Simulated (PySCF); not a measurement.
# C$_{5}$H$_{7}$O, doublet, SMILES `OC12C[C](C1)C2`: electronic structure

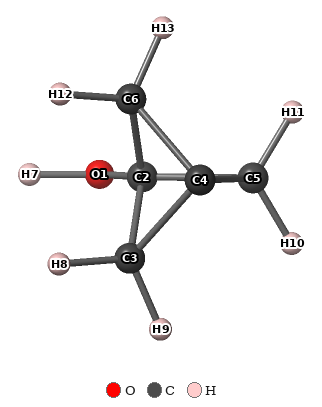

The molecule, with its atoms numbered as below. No frequency check shows the geometry to be a minimum.

Geometry (Å), atoms numbered from 1:

```
O1      -1.8063   -0.1488   -0.0002
C2      -0.4233   -0.0356   -0.0003
C3       0.4353    0.6502    1.0860
C4       1.3415    0.0575    0.0004
C5       0.5231   -1.2423    0.0104
C6       0.4373    0.6324   -1.0960
H7      -2.1993    0.7321   -0.0023
H8       0.3773    1.7329    1.1506
H9       0.4591    0.1815    2.0640
H10      0.5432   -1.8384    0.9161
H11      0.5448   -1.8531   -0.8851
H12      0.3795    1.7139   -1.1784
H13      0.4629    0.1477   -2.0661
```

Part 1: Bonding charge

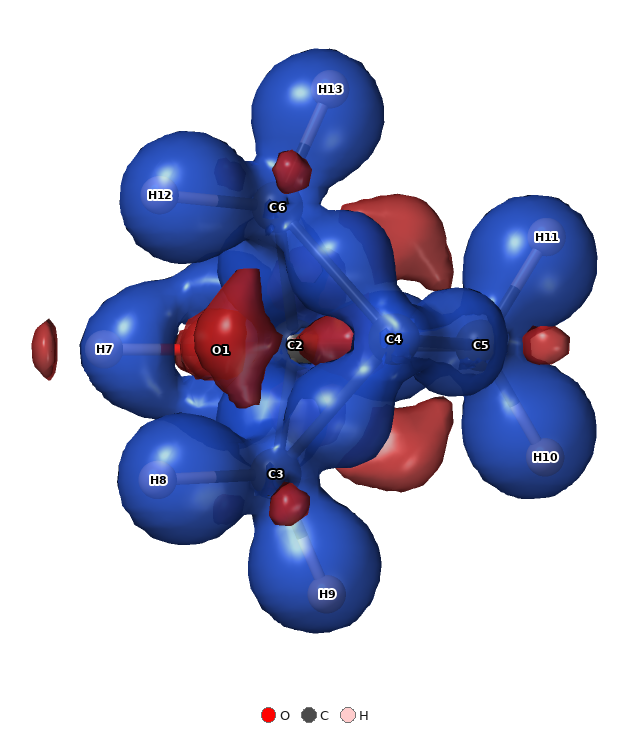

Deformation density (molecule less spherical, spin-averaged free atoms at the same positions), surfaces at ±0.1 e/Å³; blue: gain, red: loss.

Computed with PySCF, PBE0/def2-TZVP, geometry: GFN2-xTB. The stability of the open-shell solution wasn't checked. GFN2-xTB doesn't know the spin state, so this open-shell geometry is rough.

How much density has each bond gained at its critical point, relative to the free atoms?

Answer. O1–H7: +0.83 e/Å³ at the bond critical point (bond length 0.96 Å, Mayer order 0.9). C5–H11 and C5–H10: +0.75 e/Å³ at the bond critical point (bond length 1.08 Å, Mayer order 1.0). C3–H9 and C6–H13: +0.75 e/Å³ at the bond critical point (bond length 1.08 Å, Mayer order 1.0). C6–H12 and C3–H8: +0.74 e/Å³ at the bond critical point (bond length 1.09 Å, Mayer order 0.9). C2–C5: +0.44 e/Å³ at the bond critical point (bond length 1.53 Å, Mayer order 1.0). C2–C6 and C2–C3: +0.43 e/Å³ at the bond critical point (bond length 1.54 Å, Mayer order 1.0). C4–C6 and C3–C4: +0.41 e/Å³ at the bond critical point (bond length 1.53 Å, Mayer order 1.1). C4–C5: +0.41 e/Å³ at the bond critical point (bond length 1.54 Å, Mayer order 1.0). O1–C2: +0.20 e/Å³ at the bond critical point (bond length 1.39 Å, Mayer order 1.0). In all, 2.8 electrons gather in the regions of gain relative to the promolecule.

Where do the Hirshfeld charges lie?

Answer. The highest Hirshfeld charge is on H7 (+0.17 e), the lowest on O1 (−0.22 e).

Part 2: Bond critical points

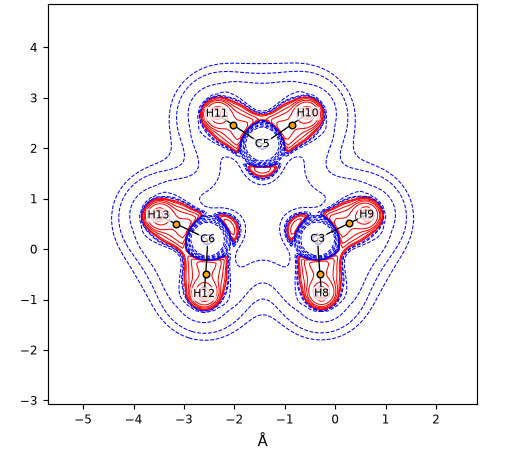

Negative Laplacian of the density (−∇²ρ) in a plane through 9 of the atoms (solid red lines positive, dashed blue lines negative, contours at ±0.02 to ±8 a.u.), with bond paths and bond critical points (dots).

At which bond critical points in this plane is charge locally concentrated, and at which depleted?

Answer. Concentrated (∇²ρ < 0): C5–H11 and C5–H10 (−1.01 a.u.); C3–H9 and C6–H13 (−1.00 a.u.); C6–H12 and C3–H8 (−0.99 a.u.). At none is it depleted.

Where along C5–H11 does the critical point lie?

Answer. 0.70 Å from C5 and 0.39 Å from H11.

Part 3: Local ionisation energy

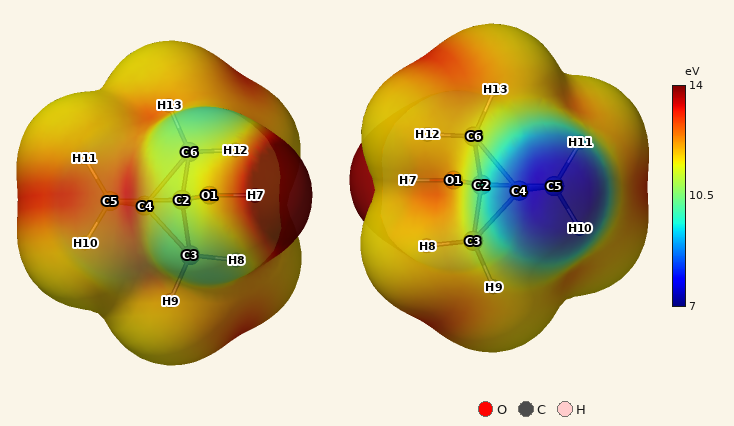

Average local ionisation energy on the surface of electron density 0.001 a.u. (back view left, front view right).

Where are the most loosely bound electrons on this surface?

Answer. The lowest value is 7.6 eV, 2.0 Å from C4. Further minima include 10.1 eV, 1.9 Å from O1, and at like points elsewhere; 11.6 eV, 1.4 Å from H10, and at like points elsewhere. For comparison, the highest occupied orbital lies at −6.3 eV.

Part 4: Spin density

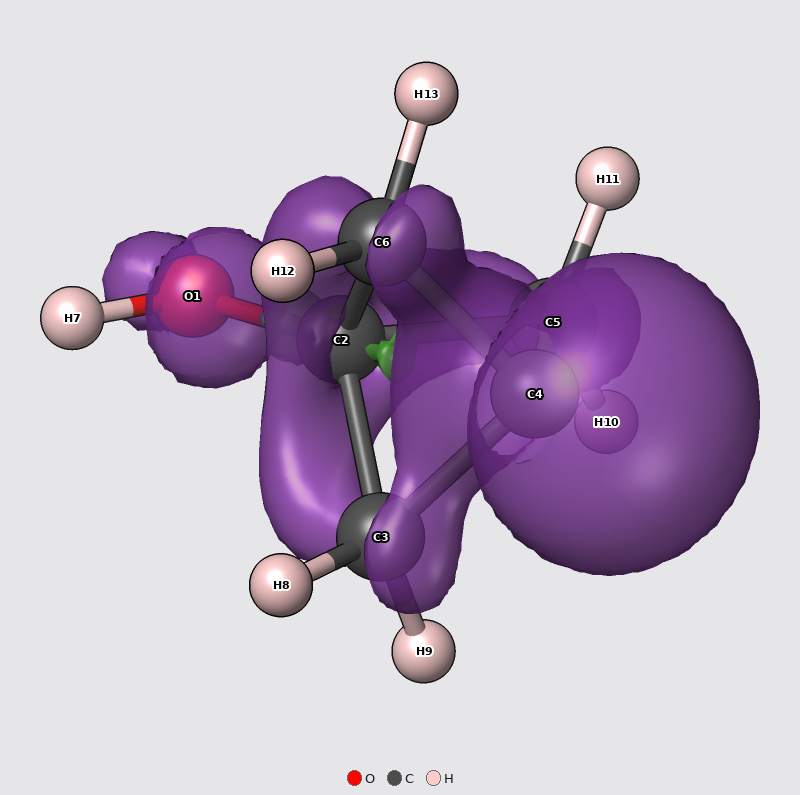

Spin density ρα − ρβ at ±0.02 e/Å³ (purple: excess α, green: excess β).

Give the atomic spin populations that go with this picture.

Answer. Hirshfeld spin populations: C4 +0.69, O1 +0.06, C3 and C6 +0.06, C5 +0.06 and C2 +0.05. ⟨S²⟩ = 0.75, as for a pure state.

Part 5: In an electric field

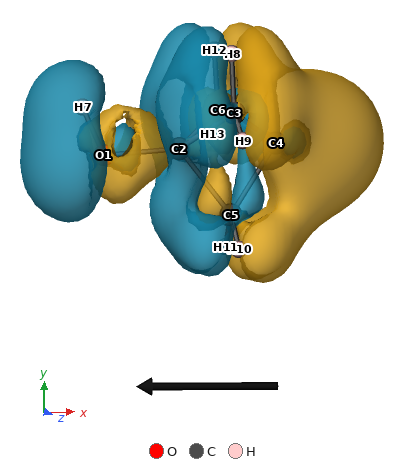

Change of the electron density in a uniform field of 0.26 V/Å along −x (arrow), surfaces at ±0.001 e/Å³ (yellow: gain, teal: loss).

PySCF calculation, B3LYP/def2-SVPD, gas phase; geometry: GFN2-xTB. The stability of the open-shell solution wasn't checked. GFN2-xTB doesn't know the spin state, so this open-shell geometry is rough.

What dipole is induced, and what polarisability does it imply?

Answer. The induced dipole is 0.76 D (along the field); α along this axis, from the fields in both directions, is 60 bohr³ (8.9 Å³).

Which atoms gain and lose the most charge?

Answer. Electrons gather most on C4 (Hirshfeld charge changes by −0.021 e) and leave O1 most (+0.013 e); 0.065 electrons are displaced in all.

Run times: of two timed runs behind this (inputs of 13 atoms), the shorter took 1.9 min of wall time and the longer 3.2 min, on one thread of Intel Xeon at 2.5 GHz (Skylake/Cascade Lake). The hosts were shared with other jobs.
